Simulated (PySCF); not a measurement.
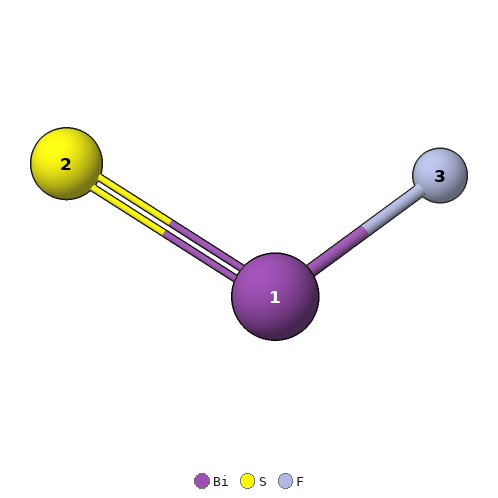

The atoms are numbered. Computed geometry: PBE0/def2-TZVP with core potentials optimisation.

List the bonds and their lengths.

```
  bond  length (Å)
Bi1–S2       2.274
Bi1–F3       2.028
```

Run time: the run behind this (3 atoms in its input) took 25 s of wall time on 4 threads (processor not recorded).
